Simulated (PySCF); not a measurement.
Geometry relaxation of C8H20O2Si (part 2 of 2)

Continued. System: C8H20O2Si (SiEt2(OEt)2). Method: PBE0-D3(BJ)/def2-SVP geometry optimisation, gas phase (PySCF 2.14.0). It belongs to a series of runs on one base structure; here: two ligands: Cl to OEt.

**Trajectory as extended XYZ, continued**
```
31
Properties=species:S:1:pos:R:3:forces:R:3 step=5 energy=-20567.81260
Si    0.2007   -0.0764    0.2505   -0.0189  -0.0242  -0.0201
C     0.2699    0.1152    2.1120    0.0087   0.0144   0.0023
C     0.1729    1.5542    2.6172    0.0222  -0.0075   0.0052
H     1.1931   -0.3660    2.4812   -0.0045  -0.0086   0.0075
H    -0.5636   -0.4857    2.5167   -0.0077   0.0006  -0.0038
H     0.1356    1.5981    3.7170    0.0056  -0.0017   0.0002
H     1.0333    2.1608    2.2942    0.0016  -0.0006   0.0010
H    -0.7292    2.0450    2.2258   -0.0241   0.0099  -0.0091
C     1.8585    0.1139   -0.6107   -0.0064   0.0178   0.0063
C     2.4812    1.5028   -0.4831   -0.0021  -0.0011   0.0023
H     1.7035   -0.1468   -1.6729   -0.0006   0.0040  -0.0009
H     2.5479   -0.6549   -0.2178    0.0009  -0.0096  -0.0104
H     3.4068    1.5981   -1.0719    0.0080  -0.0033  -0.0046
H     1.7873    2.2867   -0.8252    0.0007  -0.0020  -0.0018
H     2.7377    1.7366    0.5621   -0.0023   0.0039   0.0066
O    -0.8708    1.0717   -0.2925    0.0013  -0.0026  -0.0074
C    -1.3335    1.1699   -1.6181   -0.0047  -0.0124   0.0138
C    -2.4088    2.2280   -1.6980    0.0111   0.0007  -0.0010
H    -0.4982    1.4283   -2.2981    0.0069   0.0068  -0.0059
H    -1.7295    0.1941   -1.9545    0.0013   0.0016   0.0015
H    -2.7881    2.3252   -2.7266    0.0021   0.0014   0.0026
H    -3.2492    1.9679   -1.0378   -0.0099  -0.0017   0.0038
H    -2.0135    3.2034   -1.3766   -0.0027   0.0016  -0.0019
O    -0.4631   -1.5497   -0.1789    0.0113   0.0288   0.0180
C     0.0668   -2.8154    0.1075    0.0028  -0.0188   0.0143
C    -0.9149   -3.8828   -0.3176    0.0032   0.0033   0.0037
H     1.0315   -2.9627   -0.4169    0.0060   0.0032  -0.0130
H     0.2816   -2.9160    1.1906   -0.0095   0.0036  -0.0059
H    -0.5169   -4.8877   -0.1108   -0.0021  -0.0084  -0.0022
H    -1.8665   -3.7638    0.2214   -0.0028   0.0021   0.0034
H    -1.1238   -3.8024   -1.3947    0.0046  -0.0013  -0.0048
31
Properties=species:S:1:pos:R:3:forces:R:3 step=6 energy=-20567.81331
Si    0.2012   -0.0742    0.2486   -0.0359  -0.0310  -0.0100
C     0.2684    0.1190    2.1100    0.0115   0.0000  -0.0055
C     0.1829    1.5574    2.6176    0.0266  -0.0039   0.0044
H     1.1851   -0.3724    2.4821   -0.0047  -0.0069   0.0081
H    -0.5728   -0.4751    2.5090   -0.0048   0.0030   0.0030
H     0.1460    1.5994    3.7175    0.0005  -0.0006   0.0002
H     1.0485    2.1577    2.2967    0.0001  -0.0010  -0.0006
H    -0.7150    2.0561    2.2267   -0.0235   0.0109  -0.0077
C     1.8578    0.1133   -0.6147   -0.0024   0.0208   0.0165
C     2.4887    1.4979   -0.4790   -0.0044  -0.0032  -0.0065
H     1.7002   -0.1404   -1.6781    0.0001   0.0026  -0.0029
H     2.5426   -0.6620   -0.2264    0.0027  -0.0073  -0.0136
H     3.4163    1.5900   -1.0654    0.0071  -0.0029   0.0000
H     1.8006    2.2873   -0.8203   -0.0003  -0.0017   0.0001
H     2.7431    1.7257    0.5680    0.0010   0.0032   0.0046
O    -0.8730    1.0712   -0.2936    0.0086   0.0083  -0.0091
C    -1.3320    1.1753   -1.6200   -0.0100  -0.0100   0.0230
C    -2.4197    2.2213   -1.6941    0.0175  -0.0065  -0.0099
H    -0.4972    1.4496   -2.2943    0.0055   0.0057  -0.0080
H    -1.7159    0.1980   -1.9658    0.0028   0.0012  -0.0030
H    -2.7955    2.3243   -2.7234   -0.0002   0.0004   0.0015
H    -3.2597    1.9436   -1.0406   -0.0103   0.0029   0.0055
H    -2.0374    3.1981   -1.3618   -0.0039   0.0020   0.0027
O    -0.4633   -1.5487   -0.1760    0.0094   0.0277   0.0086
C     0.0643   -2.8154    0.1094    0.0033  -0.0083   0.0136
C    -0.9173   -3.8808   -0.3209    0.0067   0.0003  -0.0004
H     1.0304   -2.9623   -0.4124    0.0065  -0.0012  -0.0106
H     0.2751   -2.9177    1.1930   -0.0067  -0.0002  -0.0041
H    -0.5220   -4.8866   -0.1131   -0.0033  -0.0061  -0.0006
H    -1.8712   -3.7603    0.2138   -0.0022   0.0011   0.0025
H    -1.1207   -3.7998   -1.3991    0.0026   0.0005  -0.0019
31
Properties=species:S:1:pos:R:3:forces:R:3 step=7 energy=-20567.81414
Si    0.1990   -0.0722    0.2481   -0.0319  -0.0255   0.0043
C     0.2658    0.1238    2.1093    0.0041  -0.0131  -0.0112
C     0.2015    1.5630    2.6170    0.0162   0.0030   0.0001
H     1.1715   -0.3840    2.4863   -0.0020  -0.0038   0.0043
H    -0.5878   -0.4564    2.5028   -0.0005   0.0065   0.0087
H     0.1658    1.6052    3.7170   -0.0044   0.0003   0.0000
H     1.0758    2.1507    2.2966   -0.0007   0.0001  -0.0022
H    -0.6899    2.0747    2.2262   -0.0078   0.0043  -0.0010
C     1.8535    0.1125   -0.6194    0.0032   0.0157   0.0208
C     2.4981    1.4895   -0.4717   -0.0030  -0.0044  -0.0106
H     1.6901   -0.1283   -1.6850   -0.0016   0.0014  -0.0037
H     2.5322   -0.6737   -0.2423    0.0035  -0.0021  -0.0123
H     3.4279    1.5762   -1.0558    0.0026  -0.0013   0.0044
H     1.8189    2.2882   -0.8091   -0.0009  -0.0005   0.0014
H     2.7521    1.7073    0.5776    0.0034   0.0009   0.0000
O    -0.8773    1.0717   -0.2925    0.0101   0.0167  -0.0085
C    -1.3305    1.1836   -1.6200   -0.0088  -0.0057   0.0186
C    -2.4351    2.2121   -1.6886    0.0120  -0.0084  -0.0111
H    -0.4965    1.4802   -2.2862    0.0012   0.0013  -0.0046
H    -1.6967    0.2044   -1.9794    0.0036  -0.0004  -0.0055
H    -2.8046    2.3227   -2.7194   -0.0010  -0.0012   0.0009
H    -3.2756    1.9116   -1.0456   -0.0047   0.0059   0.0041
H    -2.0718    3.1909   -1.3410   -0.0033   0.0018   0.0057
O    -0.4658   -1.5474   -0.1708    0.0063   0.0059  -0.0004
C     0.0604   -2.8158    0.1115    0.0033   0.0067   0.0024
C    -0.9190   -3.8789   -0.3292    0.0029  -0.0014  -0.0062
H     1.0292   -2.9604   -0.4065    0.0027  -0.0006  -0.0011
H     0.2645   -2.9227    1.1957   -0.0006  -0.0004  -0.0007
H    -0.5270   -4.8861   -0.1215   -0.0016  -0.0027   0.0021
H    -1.8767   -3.7581    0.1985   -0.0009  -0.0006  -0.0003
H    -1.1134   -3.7948   -1.4090   -0.0014   0.0016   0.0016
31
Properties=species:S:1:pos:R:3:forces:R:3 step=8 energy=-20567.81471
Si    0.1946   -0.0712    0.2500   -0.0113  -0.0092   0.0112
C     0.2629    0.1271    2.1107   -0.0052  -0.0161  -0.0084
C     0.2206    1.5682    2.6157    0.0033   0.0075  -0.0035
H     1.1583   -0.3957    2.4918    0.0002  -0.0005  -0.0013
H    -0.6017   -0.4377    2.5030    0.0024   0.0070   0.0086
H     0.1865    1.6131    3.7156   -0.0051   0.0005  -0.0002
H     1.1031    2.1424    2.2934   -0.0013   0.0003  -0.0016
H    -0.6641    2.0922    2.2248    0.0066  -0.0028   0.0037
C     1.8471    0.1117   -0.6221    0.0064   0.0049   0.0154
C     2.5048    1.4812   -0.4643   -0.0005  -0.0031  -0.0072
H     1.6766   -0.1163   -1.6894   -0.0035   0.0009  -0.0025
H     2.5214   -0.6846   -0.2584    0.0025   0.0018  -0.0066
H     3.4351    1.5630   -1.0484   -0.0015   0.0003   0.0041
H     1.8329    2.2887   -0.7954   -0.0008   0.0005   0.0016
H     2.7617    1.6891    0.5863    0.0035  -0.0012  -0.0029
O    -0.8813    1.0736   -0.2892    0.0074   0.0147  -0.0021
C    -1.3302    1.1898   -1.6175   -0.0051  -0.0010   0.0054
C    -2.4471    2.2051   -1.6838    0.0015  -0.0052  -0.0065
H    -0.4972    1.5023   -2.2778   -0.0022  -0.0014  -0.0004
H    -1.6827    0.2091   -1.9865    0.0022  -0.0008  -0.0041
H    -2.8114    2.3201   -2.7160   -0.0015  -0.0009  -0.0004
H    -3.2884    1.8893   -1.0489    0.0017   0.0043   0.0013
H    -2.0984    3.1853   -1.3255   -0.0007   0.0002   0.0045
O    -0.4706   -1.5464   -0.1663   -0.0036  -0.0076  -0.0067
C     0.0564   -2.8155    0.1119    0.0034   0.0113  -0.0068
C    -0.9188   -3.8776   -0.3403    0.0019  -0.0022  -0.0057
H     1.0282   -2.9554   -0.4021   -0.0010  -0.0022   0.0057
H     0.2541   -2.9273    1.1966    0.0031  -0.0030   0.0020
H    -0.5282   -4.8857   -0.1338   -0.0003   0.0020   0.0024
H    -1.8806   -3.7593    0.1807    0.0005  -0.0010  -0.0015
H    -1.1051   -3.7894   -1.4212   -0.0029   0.0017   0.0027
31
Properties=species:S:1:pos:R:3:forces:R:3 step=9 energy=-20567.81510
Si    0.1898   -0.0707    0.2532    0.0074   0.0073   0.0088
C     0.2603    0.1289    2.1135   -0.0109  -0.0097  -0.0019
C     0.2375    1.5719    2.6147   -0.0042   0.0064  -0.0039
H     1.1479   -0.4056    2.4966    0.0026   0.0007  -0.0044
H    -0.6122   -0.4222    2.5075    0.0029   0.0043   0.0043
H     0.2047    1.6202    3.7146   -0.0027   0.0001  -0.0002
H     1.1266    2.1343    2.2900   -0.0003  -0.0001   0.0001
H    -0.6413    2.1061    2.2237    0.0107  -0.0051   0.0040
C     1.8409    0.1109   -0.6225    0.0061  -0.0039   0.0056
C     2.5091    1.4743   -0.4581    0.0010  -0.0004  -0.0014
H     1.6632   -0.1067   -1.6910   -0.0034   0.0004  -0.0005
H     2.5126   -0.6931   -0.2710    0.0004   0.0030  -0.0001
H     3.4383    1.5528   -1.0444   -0.0031   0.0013   0.0007
H     1.8422    2.2888   -0.7819   -0.0006   0.0007   0.0015
H     2.7713    1.6738    0.5928    0.0024  -0.0021  -0.0030
O    -0.8839    1.0767   -0.2853    0.0033   0.0076   0.0010
C    -1.3316    1.1932   -1.6138   -0.0020  -0.0005  -0.0063
C    -2.4554    2.2007   -1.6802   -0.0052  -0.0004   0.0003
H    -0.4997    1.5135   -2.2721   -0.0025  -0.0016   0.0029
H    -1.6762    0.2112   -1.9869    0.0008  -0.0005  -0.0006
H    -2.8175    2.3165   -2.7131   -0.0006  -0.0004   0.0000
H    -3.2966    1.8777   -1.0487    0.0042   0.0012  -0.0005
H    -2.1147    3.1822   -1.3174    0.0009  -0.0004   0.0014
O    -0.4762   -1.5449   -0.1636   -0.0084  -0.0163  -0.0058
C     0.0526   -2.8142    0.1105    0.0024   0.0091  -0.0088
C    -0.9179   -3.8762   -0.3522   -0.0010  -0.0010  -0.0033
H     1.0273   -2.9494   -0.3993   -0.0018  -0.0005   0.0064
H     0.2451   -2.9314    1.1956    0.0028  -0.0013   0.0022
H    -0.5269   -4.8845   -0.1475    0.0008   0.0024   0.0011
H    -1.8829   -3.7618    0.1635    0.0007  -0.0009  -0.0013
H    -1.0979   -3.7835   -1.4338   -0.0026   0.0008   0.0016
```

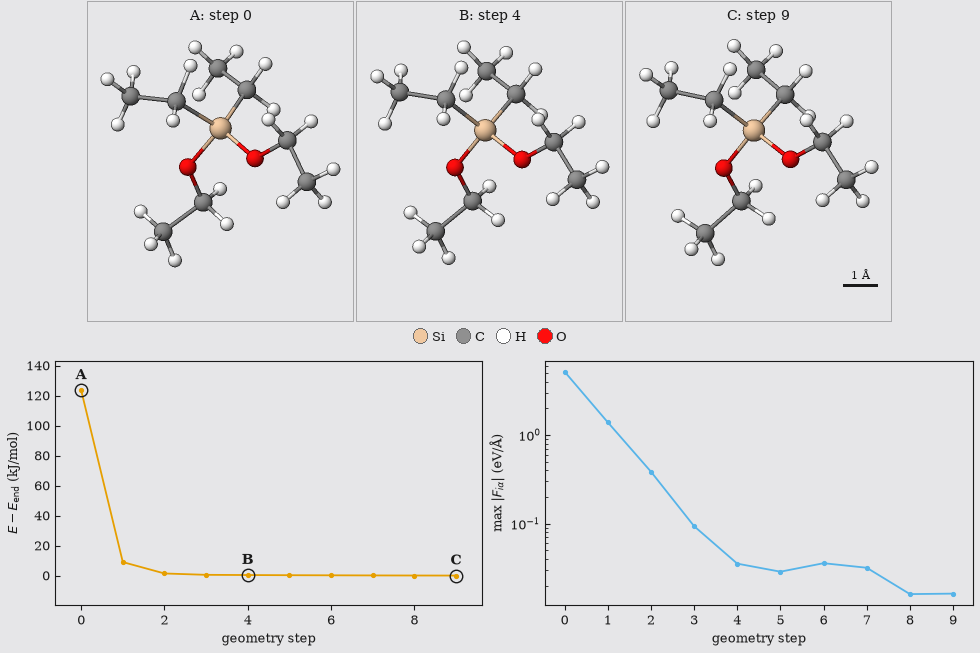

Frames of the relaxation (ball-and-stick view, seen at a tilt) above the curves, on which the letters mark them (steps are counted from 0).

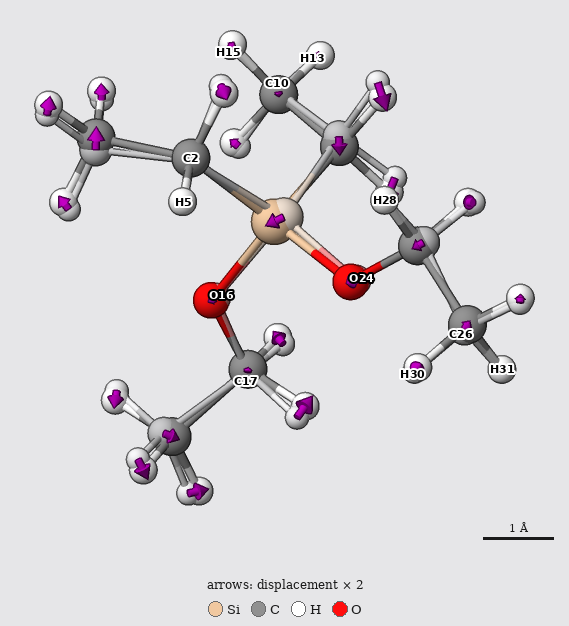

Start (faint) and end (solid) with the displacements as pink arrows, magnified 2 times (ball-and-stick view, seen at a tilt). The two geometries are laid on each other by the best rigid fit. After 9 geometry steps the energy has fallen by 123.5 kJ/mol. Largest force component: 5.2 eV/Å at the start, 0.016 eV/Å at the end. H12 moves most after the best rigid fit: 0.23 Å. Largest moves by element: H 0.23 Å, C 0.18 Å, Si 0.16 Å, O 0.11 Å. Among the contacts that change: C3–H8 1.005 → 1.100 Å, C25–H27 1.030 → 1.108 Å, Si1–O16 1.739 → 1.661 Å, C2–H4 1.182 → 1.105 Å. Among the angles that change: H22–C18–H23 117.8° → 108.0°, C2–Si1–O16 99.3° → 105.8°, O24–C25–C26 103.6° → 109.5°. (Atoms are counted from 1 in the order of the input.)

**Results in brief**

```json
{"quantity": "outcome", "value": "converged"}
{"quantity": "total energy", "value": "−755.853270 hartree"}
{"quantity": "dipole moment", "value": "1.41 D"}
{"quantity": "point group", "value": "C1"}
{"quantity": "hardware", "value": "2 CPU threads, shared host"}
{"quantity": "wall time", "value": "5.8 min (CPU time 14 min)"}
{"quantity": "peak memory", "value": "1.6 GiB"}
```

Hardware used: 2 threads of AMD EPYC 7R43. The machine was shared with other jobs.
